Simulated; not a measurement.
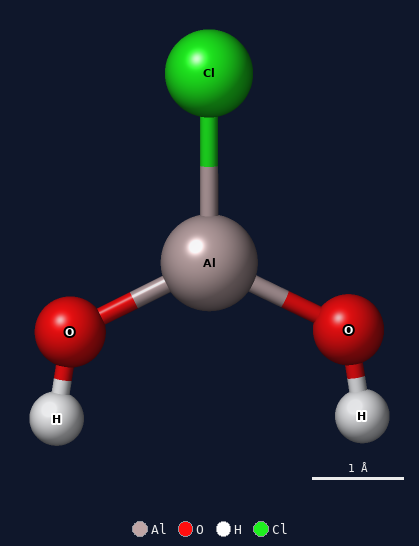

The starting structure (ball-and-stick view, seen on its broad side). Sticks mark near contacts. Bond lengths as drawn: Al–Cl 2.10 Å, Al–O 1.71 Å and H–O 0.97 Å.

**Molecular dynamics of AlH₂ClO₂**

The run: molecular dynamics of AlH₂ClO₂. Method and program: RKS PBE/def2-SVP.

One setting was made poor on purpose. It belongs to a series of runs on one base structure; here: dynamics from the start.

## Output
```
Engine: dft, aarch64-unknown-linux-gnu
Functional definition: PBE
  parameter kappa = 0.804
  parameter beta = 0.06672455060314922
  exchange = pbe_x(kappa = kappa, mu = beta*pi^2/3)
  correlation = pbe_c(beta = beta)
790 factors; their error is unknown
mean field evaluation 1: about -23216.5211 eV, gradient 8.2e1 eV
mean field evaluation 2: about -23165.6892 eV, gradient 1.7e2 eV
mean field evaluation 4: about -23228.3623 eV, gradient 7.0e0 eV
mean field evaluation 8: about -23228.4483 eV, gradient 8.9e-2 eV
mean field -23228.44834922 eV, -853.6297320261 hartree, gradient 2.2e-5 eV, S^2 0.000000; 0 other end points of the search recorded, 0 dependent functions left out
the calculation of the forces begins
reference -23228.44838366 eV, -853.6297332919 hartree; 24, 24 occupied and 50, 50 virtual orbitals, 790 factors
md step     0: t =     0.00 fs  T =   250.0 K  F+E_penalty+E_count = -23228.44834922 eV  E_kin = 0.193890 eV  (25 SCF iters)
these checks for a lower state are left out or cut short: starts, cluster_reference, orbital_swaps, neighbouring_geometries, increment
790 factors; their error is unknown
mean field evaluation 16: about -23228.3878 eV, gradient 3.8e0 eV
mean field -23228.38544850 eV, -853.6274204672 hartree, gradient 7.2e-5 eV, S^2 0.000000; 0 other end points of the search recorded, 0 dependent functions left out
[... from here on the field's lines of each further geometry are left out, up to the last ...]
md step     1: t =     3.00 fs  T =   219.4 K  F+E_penalty+E_count = -23228.38544850 eV  E_kin = 0.170128 eV  (25 SCF iters)
md step     2: t =     6.00 fs  T =   258.2 K  F+E_penalty+E_count = -23228.23162767 eV  E_kin = 0.200240 eV  (29 SCF iters)
md step     3: t =     9.00 fs  T =   362.2 K  F+E_penalty+E_count = -23227.57966428 eV  E_kin = 0.280879 eV  (30 SCF iters)
md step     4: t =    12.00 fs  T =   408.6 K  F+E_penalty+E_count = -23226.87283073 eV  E_kin = 0.316921 eV  (32 SCF iters)
md step     5: t =    15.00 fs  T =  1169.4 K  F+E_penalty+E_count = -23227.69907692 eV  E_kin = 0.906963 eV  (30 SCF iters)
md step     6: t =    18.00 fs  T = 47269.7 K  F+E_penalty+E_count = -23220.96177052 eV  E_kin = 36.660511 eV  (32 SCF iters)
md step     7: t =    21.00 fs  T = 163517.8 K  F+E_penalty+E_count = -23221.17500014 eV  E_kin = 126.817879 eV  (54 SCF iters)
md step     8: t =    24.00 fs  T = 123418.0 K  F+E_penalty+E_count = -23220.52814416 eV  E_kin = 95.718091 eV  (47 SCF iters)
md step     9: t =    27.00 fs  T = 91488.7 K  F+E_penalty+E_count = -23220.95137586 eV  E_kin = 70.954990 eV  (42 SCF iters)
md step    10: t =    30.00 fs  T = 68308.7 K  F+E_penalty+E_count = -23220.88878569 eV  E_kin = 52.977532 eV  (39 SCF iters)
md step    11: t =    33.00 fs  T = 51045.8 K  F+E_penalty+E_count = -23220.57771715 eV  E_kin = 39.589050 eV  (36 SCF iters)
md step    12: t =    36.00 fs  T = 38602.6 K  F+E_penalty+E_count = -23220.36981414 eV  E_kin = 29.938641 eV  (39 SCF iters)
md step    13: t =    39.00 fs  T = 28168.7 K  F+E_penalty+E_count = -23219.20441624 eV  E_kin = 21.846527 eV  (39 SCF iters)
md step    14: t =    42.00 fs  T = 21549.3 K  F+E_penalty+E_count = -23220.03904881 eV  E_kin = 16.712796 eV  (85 SCF iters)
md step    15: t =    45.00 fs  T = 85036.7 K  F+E_penalty+E_count = -23211.31714552 eV  E_kin = 65.951066 eV  (40 SCF iters)
md step    16: t =    48.00 fs  T = 245875.9 K  F+E_penalty+E_count = -23213.71955837 eV  E_kin = 190.691515 eV  (174 SCF iters)
md step    17: t =    51.00 fs  T = 179668.3 K  F+E_penalty+E_count = -23212.21798396 eV  E_kin = 139.343553 eV  (115 SCF iters)
md step    18: t =    54.00 fs  T = 131574.5 K  F+E_penalty+E_count = -23212.21813138 eV  E_kin = 102.043922 eV  (77 SCF iters)
md step    19: t =    57.00 fs  T = 97719.0 K  F+E_penalty+E_count = -23212.54862846 eV  E_kin = 75.786920 eV  (85 SCF iters)
md step    20: t =    60.00 fs  T = 72460.4 K  F+E_penalty+E_count = -23212.25885754 eV  E_kin = 56.197411 eV  (82 SCF iters)
md step    21: t =    63.00 fs  T = 55056.8 K  F+E_penalty+E_count = -23212.28135767 eV  E_kin = 42.699882 eV  (81 SCF iters)
md step    22: t =    66.00 fs  T = 40315.7 K  F+E_penalty+E_count = -23212.53064189 eV  E_kin = 31.267254 eV  (106 SCF iters)
md step    23: t =    69.00 fs  T = 29535.9 K  F+E_penalty+E_count = -23212.63782470 eV  E_kin = 22.906895 eV  (81 SCF iters)
md step    24: t =    72.00 fs  T = 22187.0 K  F+E_penalty+E_count = -23212.60822902 eV  E_kin = 17.207350 eV  (43 SCF iters)
md step    25: t =    75.00 fs  T = 17014.7 K  F+E_penalty+E_count = -23212.59002247 eV  E_kin = 13.195897 eV  (42 SCF iters)
md step    26: t =    78.00 fs  T = 13088.2 K  F+E_penalty+E_count = -23212.67151171 eV  E_kin = 10.150717 eV  (43 SCF iters)
md step    27: t =    81.00 fs  T =  9656.3 K  F+E_penalty+E_count = -23212.88575933 eV  E_kin = 7.489071 eV  (61 SCF iters)
md step    28: t =    84.00 fs  T =  7426.9 K  F+E_penalty+E_count = -23213.20701329 eV  E_kin = 5.760043 eV  (81 SCF iters)
md step    29: t =    87.00 fs  T =  5990.7 K  F+E_penalty+E_count = -23213.59512013 eV  E_kin = 4.646111 eV  (89 SCF iters)
md step    30: t =    90.00 fs  T =  5131.3 K  F+E_penalty+E_count = -23213.98819201 eV  E_kin = 3.979644 eV  (48 SCF iters)
md step    31: t =    93.00 fs  T =  4003.2 K  F+E_penalty+E_count = -23214.26747380 eV  E_kin = 3.104720 eV  (44 SCF iters)
md step    32: t =    96.00 fs  T =  3170.6 K  F+E_penalty+E_count = -23214.37115159 eV  E_kin = 2.458956 eV  (46 SCF iters)
md step    33: t =    99.00 fs  T =  2530.4 K  F+E_penalty+E_count = -23214.29554139 eV  E_kin = 1.962486 eV  (45 SCF iters)
md step    34: t =   102.00 fs  T =  2119.0 K  F+E_penalty+E_count = -23214.27237479 eV  E_kin = 1.643381 eV  (48 SCF iters)
md step    35: t =   105.00 fs  T =  1872.1 K  F+E_penalty+E_count = -23214.43195583 eV  E_kin = 1.451950 eV  (51 SCF iters)
md step    36: t =   108.00 fs  T =  1661.6 K  F+E_penalty+E_count = -23214.61125880 eV  E_kin = 1.288683 eV  (43 SCF iters)
md step    37: t =   111.00 fs  T =  1618.4 K  F+E_penalty+E_count = -23214.68530245 eV  E_kin = 1.255177 eV  (52 SCF iters)
md step    38: t =   114.00 fs  T =  1141.1 K  F+E_penalty+E_count = -23214.69323557 eV  E_kin = 0.885028 eV  (41 SCF iters)
md step    39: t =   117.00 fs  T =   885.6 K  F+E_penalty+E_count = -23214.70015642 eV  E_kin = 0.686867 eV  (50 SCF iters)
the calculation of the forces begins
reference -23214.71959619 eV, -853.1252096580 hartree; 24, 24 occupied and 50, 50 virtual orbitals, 790 factors
790 factors; their error is unknown
mean field evaluation 544: about -23214.7195 eV, gradient 2.8e-6 eV
mean field evaluation 576: about -23175.9544 eV, gradient 7.6e1 eV
mean field evaluation 608: about -23214.7195 eV, gradient 1.8e-2 eV
mean field -23214.71952226 eV, -853.1252069409 hartree, gradient 2.8e-6 eV, S^2 0.000000; 4 other end points of the search recorded, 0 dependent functions left out
the calculation of the forces begins
reference -23214.71959619 eV, -853.1252096580 hartree; 24, 24 occupied and 50, 50 virtual orbitals, 790 factors
md step    40: t =   120.00 fs  T =   929.7 K  F+E_penalty+E_count = -23214.71952226 eV  E_kin = 0.721066 eV  (239 SCF iters)
```

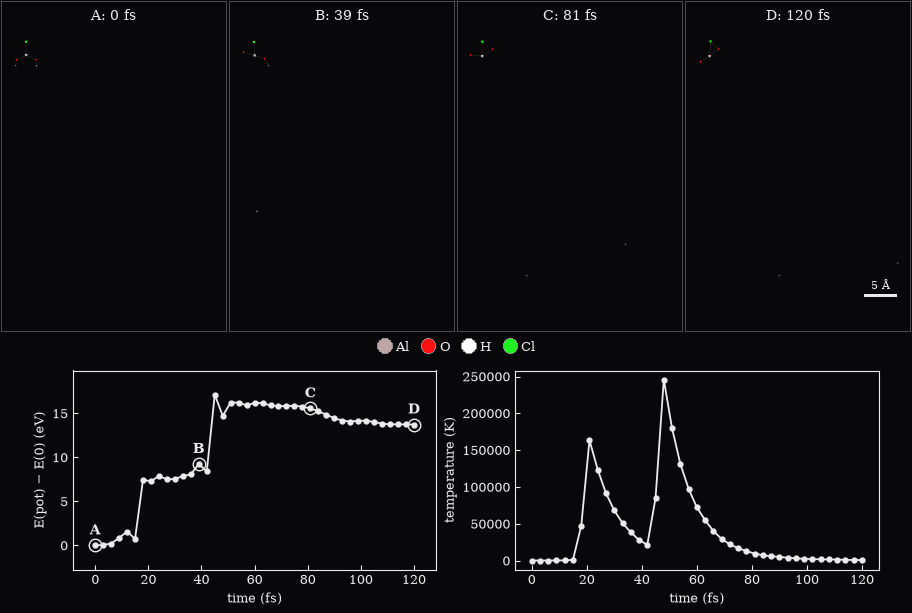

Frames of the molecular dynamics (ball-and-stick, seen on its broad side) above the curves, on which the letters mark them. The trajectory kept here has 41 frames over 120 fs. The temperature starts at 250 K, ranges from 219 to 245876 K and averages 14181 K over the second half. The potential energy ends 13.729 eV above its first value. After an unweighted best fit of the last frame on the first, the root-mean-square displacement is 18.47 Å, and H6 has moved furthest (29.88 Å).

```
Total energy: -23214.71959619 eV, -853.1252096580 hartree
Atom 0 at     0.592119     0.019611     0.270667 Å, force     0.362070    -0.644977     1.760583 eV/Å
Atom 1 at     0.935521    -0.180587     1.910390 Å, force    -0.731101     0.361185    -1.911576 eV/Å
Atom 2 at   -31.850642    -4.330527    16.019708 Å, force     0.000005    -0.000002     0.000002 eV/Å
Atom 3 at     2.148189     0.265170    -1.441563 Å, force     0.869917     0.209328    -0.646278 eV/Å
Atom 4 at     0.437745    -0.136534    -1.532681 Å, force    -0.500889     0.074462     0.797275 eV/Å
Atom 5 at   -43.429615    -2.710841     1.306584 Å, force    -0.000002     0.000004    -0.000007 eV/Å
Dipole moment:     1.013519     0.292376    -0.886808 e Å
```

## Trajectory as extended XYZ (Å, eV, eV/Å), 15 of the 41 frames kept, from step=0 to step=40
```
6
Properties=species:S:1:pos:R:3:forces:R:3 step=0 time_fs=0.0 energy=-23228.44835 temperature=250.0
Al   -0.0124   -0.1222   -0.0146    0.0004   0.0002   0.0006
O     0.0047   -0.0575    1.6925   -0.0003  -0.0001  -0.0007
H    -0.7689   -0.1742    2.2636    0.0001   0.0000  -0.0004
Cl    1.8294    0.1697   -0.9728   -0.0005  -0.0002   0.0003
O    -1.3580   -0.3974   -1.0305   -0.0002   0.0002  -0.0003
H    -2.2659   -0.5464   -0.7276    0.0005  -0.0001   0.0005
6
Properties=species:S:1:pos:R:3:forces:R:3 step=3 time_fs=9.0 energy=-23227.57966 temperature=362.2
Al    0.0052   -0.1461    0.0027   -0.7397   0.0656  -0.7408
O    -0.0336   -0.0590    1.6856    5.0696   0.5293  -3.2161
H    -0.7473   -0.1367    2.1903   -5.1452  -0.5753   3.8155
Cl    1.8191    0.1868   -0.9474    0.4039  -0.0058  -0.1448
O    -1.3272   -0.3593   -1.0916   -4.4275  -0.0112   1.8186
H    -2.4178   -0.3629   -0.7115    4.8389  -0.0026  -1.5324
6
Properties=species:S:1:pos:R:3:forces:R:3 step=6 time_fs=18.0 energy=-23220.96177 temperature=47269.7
Al   -0.0125   -0.1269    0.0002   -0.0926   0.2114   0.4152
O    -0.0604   -0.0755    1.7307   59.4586  10.1510 -28.5667
H    -0.6266   -0.1733    1.9879  -59.9019 -10.3199  28.1307
Cl    1.8062    0.2007   -0.9009    0.7430   0.0555  -0.2697
O    -1.2990   -0.2770   -1.1276   -0.4783  -0.0750   0.5644
H    -2.2166   -0.3187   -0.7880    0.2711  -0.0229  -0.2739
6
Properties=species:S:1:pos:R:3:forces:R:3 step=9 time_fs=27.0 energy=-23220.95138 temperature=91488.7
Al   -0.0657   -0.0921   -0.0144    1.4159   0.2016   0.3728
O     0.6676    0.0419    1.4641    0.0599  -0.0081   1.5527
H   -12.1550   -2.2766    7.2269    0.0000   0.0000   0.0000
Cl    1.8196    0.1955   -0.8864    0.9734   0.1075  -0.5877
O    -1.2541   -0.2154   -1.1191    0.4660  -0.1394  -1.7312
H    -2.1461   -0.2527   -0.8872   -2.9151  -0.1616   0.3934
6
Properties=species:S:1:pos:R:3:forces:R:3 step=11 time_fs=33.0 energy=-23220.57772 temperature=51045.8
Al   -0.0684   -0.0926   -0.0239    3.4271   0.4938   2.9099
O     1.0125    0.0757    1.3754   -1.8746  -0.2997  -0.6006
H   -17.4375   -3.1793    9.6942    0.0001   0.0000  -0.0001
Cl    1.8448    0.1770   -0.8942    0.8734   0.0839  -0.9491
O    -1.2627   -0.2103   -1.1144   -5.5493  -0.2781  -0.7148
H    -2.3000   -0.2222   -0.9328    3.1231   0.0001  -0.6453
6
Properties=species:S:1:pos:R:3:forces:R:3 step=14 time_fs=42.0 energy=-23220.03905 temperature=21549.3
Al   -0.0020   -0.1114    0.0147    0.9362   0.4449   1.0054
O     1.2866    0.1141    1.2951   -2.7526  -0.4765  -0.4069
H   -23.0273   -3.9853   12.2685    0.0001   0.0000  -0.0001
Cl    1.8823    0.1592   -0.8993    1.1263   0.0815  -1.6544
O    -1.2985   -0.2011   -1.1280   -3.7025   0.0567   0.6901
H    -2.3972   -0.1786   -1.1439    4.3925  -0.1066   0.3659
6
Properties=species:S:1:pos:R:3:forces:R:3 step=17 time_fs=51.0 energy=-23212.21798 temperature=179668.3
Al    0.0748   -0.1077    0.0438    6.7580   0.3040  11.8835
O     1.3561    0.1293    1.2235   -0.2665  -0.1265  -0.3885
H   -26.5237   -4.4271   13.7814    0.0000   0.0000   0.0000
Cl    1.9099    0.1372   -0.9298    2.8180   0.3274  -0.0342
O    -0.6916   -0.1290   -1.1680   -9.3095  -0.5049 -11.4607
H   -12.9068   -0.9751   -0.7044    0.0001   0.0000  -0.0001
6
Properties=species:S:1:pos:R:3:forces:R:3 step=20 time_fs=60.0 energy=-23212.25886 temperature=72460.4
Al    0.1987   -0.1186    0.2247   -5.4753  -0.7736  -5.4409
O     1.3592    0.0869    1.2060    4.2419   0.7508   6.8325
H   -28.7427   -4.7902   14.5861    0.0000   0.0000   0.0000
Cl    1.9451    0.1371   -0.9707    2.2071   0.2435  -2.4426
O    -0.2545   -0.0778   -1.4823   -0.9737  -0.2207   1.0510
H   -24.1600   -1.8106   -0.2455    0.0000   0.0000   0.0000
6
Properties=species:S:1:pos:R:3:forces:R:3 step=23 time_fs=69.0 energy=-23212.63783 temperature=29535.9
Al    0.2110   -0.1532    0.2683    1.3604   0.4139  -2.4449
O     1.4652    0.0732    1.3980   -1.4120  -0.2864   1.3346
H   -30.1441   -5.1165   15.1451    0.0000   0.0000   0.0000
Cl    2.0022    0.1689   -1.0516   -0.3289  -0.0393  -1.6285
O    -0.0331   -0.1076   -1.7051    0.3804  -0.0882   2.7388
H   -31.3504   -2.3766    0.0832    0.0000   0.0000   0.0000
6
Properties=species:S:1:pos:R:3:forces:R:3 step=26 time_fs=78.0 energy=-23212.67151 temperature=13088.2
Al    0.2630   -0.1537    0.2148    3.1623   0.6370   0.3857
O     1.5073    0.0794    1.5852   -3.2426  -0.6192  -1.7806
H   -30.9694   -5.2432   15.4722    0.0000   0.0000   0.0000
Cl    2.0407    0.1924   -1.1325   -0.3782  -0.0618  -1.2612
O     0.1202   -0.1539   -1.7541    0.4584   0.0440   2.6562
H   -35.9681   -2.6455    0.3217    0.0000   0.0000   0.0000
6
Properties=species:S:1:pos:R:3:forces:R:3 step=29 time_fs=87.0 energy=-23213.59512 temperature=5990.7
Al    0.3414   -0.1213    0.2001    2.2952   0.2897   2.1113
O     1.3866    0.0414    1.6371   -2.8881  -0.4684  -2.1089
H   -31.3754   -5.2018   15.7126    0.0000   0.0000   0.0000
Cl    2.0851    0.2200   -1.2187   -0.4816  -0.1037  -1.7873
O     0.2584   -0.1767   -1.6628    1.0745   0.2824   1.7849
H   -38.9266   -2.8608    0.5183    0.0000   0.0000   0.0000
6
Properties=species:S:1:pos:R:3:forces:R:3 step=31 time_fs=93.0 energy=-23214.26747 temperature=4003.2
Al    0.4030   -0.0871    0.2125    0.7787  -0.0155   1.5170
O     1.2611    0.0086    1.6358   -1.3656  -0.1688  -0.2981
H   -31.5110   -5.0808   15.7726    0.0000   0.0000   0.0000
Cl    2.0990    0.2326   -1.2706    0.3769   0.0725  -1.5342
O     0.3453   -0.1734   -1.5641    0.2100   0.1117   0.3153
H   -40.2841   -3.0017    0.6342    0.0000   0.0000   0.0000
6
Properties=species:S:1:pos:R:3:forces:R:3 step=34 time_fs=102.0 energy=-23214.27238 temperature=2119.0
Al    0.4930   -0.0288    0.2460   -1.8911  -0.0686  -3.4726
O     1.0898   -0.0542    1.6447    1.4925  -0.0744   5.5430
H   -31.6348   -4.8841   15.8126    0.0000   0.0000   0.0000
Cl    2.1152    0.2478   -1.3568    1.3334   0.3067  -1.1168
O     0.4264   -0.1712   -1.4758   -0.9348  -0.1637  -0.9536
H   -41.6801   -3.0980    0.8614    0.0000   0.0000   0.0000
6
Properties=species:S:1:pos:R:3:forces:R:3 step=37 time_fs=111.0 energy=-23214.68530 temperature=1618.4
Al    0.5530    0.0164    0.2373    0.2346  -0.2973   2.2801
O     1.0004   -0.1224    1.8111   -0.5915   0.1546  -0.3708
H   -31.6500   -4.6290   15.8716    0.0000   0.0000   0.0000
Cl    2.1402    0.2570   -1.4115    1.2524   0.2870  -0.8842
O     0.4477   -0.1582   -1.4768   -0.8954  -0.1444  -1.0252
H   -42.7087   -3.0051    1.0973    0.0000   0.0000   0.0000
6
Properties=species:S:1:pos:R:3:forces:R:3 step=40 time_fs=120.0 energy=-23214.71952 temperature=929.7
Al    0.5921    0.0196    0.2707    0.3621  -0.6450   1.7606
O     0.9355   -0.1806    1.9104   -0.7311   0.3612  -1.9116
H   -31.8506   -4.3305   16.0197    0.0000   0.0000   0.0000
Cl    2.1482    0.2652   -1.4416    0.8699   0.2093  -0.6463
O     0.4377   -0.1365   -1.5327   -0.5009   0.0745   0.7973
H   -43.4296   -2.7108    1.3066    0.0000   0.0000   0.0000
```

This output came from the following input.

## Input file
```yaml
crystal:
  periodic: [false, false, false]
  atoms:
    - { symbol: Al, position_ang: [-0.012431, -0.122206, -0.014599] }
    - { symbol: O, position_ang: [0.00473, -0.0575, 1.692468] }
    - { symbol: H, position_ang: [-0.768864, -0.174243, 2.263635] }
    - { symbol: Cl, position_ang: [1.829438, 0.169662, -0.972773] }
    - { symbol: O, position_ang: [-1.357983, -0.397373, -1.030534] }
    - { symbol: H, position_ang: [-2.265889, -0.546439, -0.727597] }
basis:
  gaussian: { orbitals: def2-SVP }
hamiltonian:
  xc: pbe
md:
  timestep: 3.0
  n_steps: 40
  ensemble: nvt_langevin
  temperature: 300.0
  initial_velocities: maxwell_boltzmann
  seed: 754316
  friction: 0.05
```

Run as:
```bash
dft run input.yaml --threads 1 --pin off --max-ram 2048MiB --backend cpu --events-out ev --progress --plain --runs-dir out
```

## Results in brief

- outcome: finished
- mean temperature over the second half: 14181 K
- trajectory: 40 steps, 120 fs
- ensemble: nvt_langevin
- temperature in the input: 300.0 K
- time step: 3.0 fs
- potential energy (last step): −23214.7196 eV
- mean-field energy (last step): −23214.7196 eV
- largest force (length of the vector) (last step): 2.078 eV/Å
- hardware: 1 thread of Arm Neoverse V1, 24 GiB of memory available, shared host
- wall time: 91 s
- peak memory: 0.12 GiB

A deliberately poor setting: time step. So short a trajectory is not equilibrated. The logged temperature at the start can lie below the typed one, since it is counted over all degrees of freedom. The temperature stays far from the 300 K of the thermostat over the second half: the run isn't equilibrated. The integration failed: the conserved energy drifts or the temperature runs away, so the later frames and the averages aren't results; the time step is too long for this system.
